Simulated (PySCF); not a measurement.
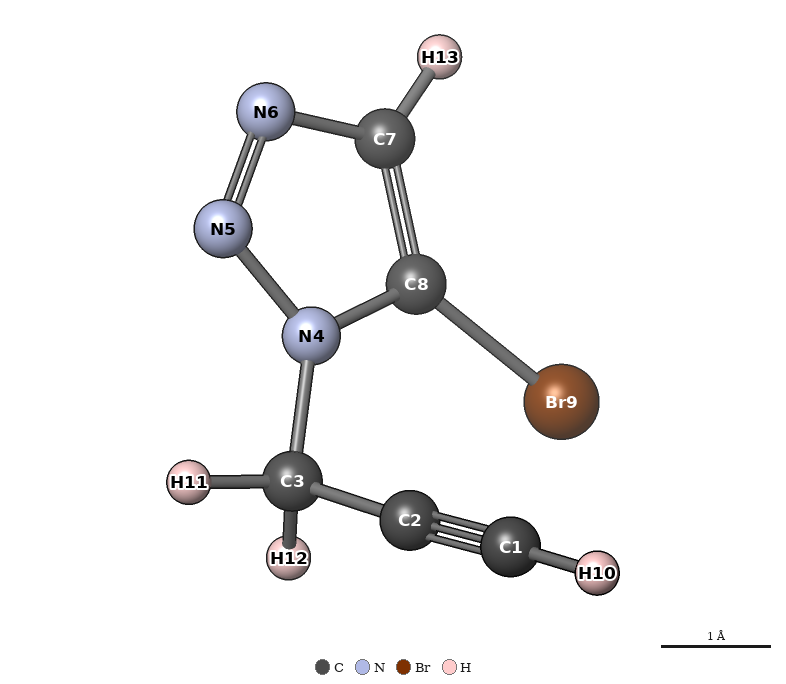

The view is orthographic, and the bar gives the scale. The computed structure is the end point of a GFN2-xTB optimisation. No frequency run is at hand to confirm it as a minimum.

Give an XYZ file in the frame of the picture: x to the right, y up, z towards the viewer, origin at the mean of the atomic positions.

```xyz
13
C5H4BrN3
C    1.24  -1.70   1.90
C    0.31  -1.45   1.19
C   -0.77  -1.09   0.29
N   -0.60   0.25  -0.21
N   -1.41   1.24   0.13
N   -1.02   2.32  -0.44
C    0.08   2.07  -1.17
C    0.37   0.73  -1.03
Br   1.71  -0.36  -1.75
H    2.04  -1.94   2.54
H   -1.73  -1.10   0.83
H   -0.81  -1.80  -0.54
H    0.58   2.82  -1.74
```

The TDDFT B3LYP/def2-SVPD run behind this (13 atoms in its input) needed 62 s (wall time) on one thread (processor not recorded).
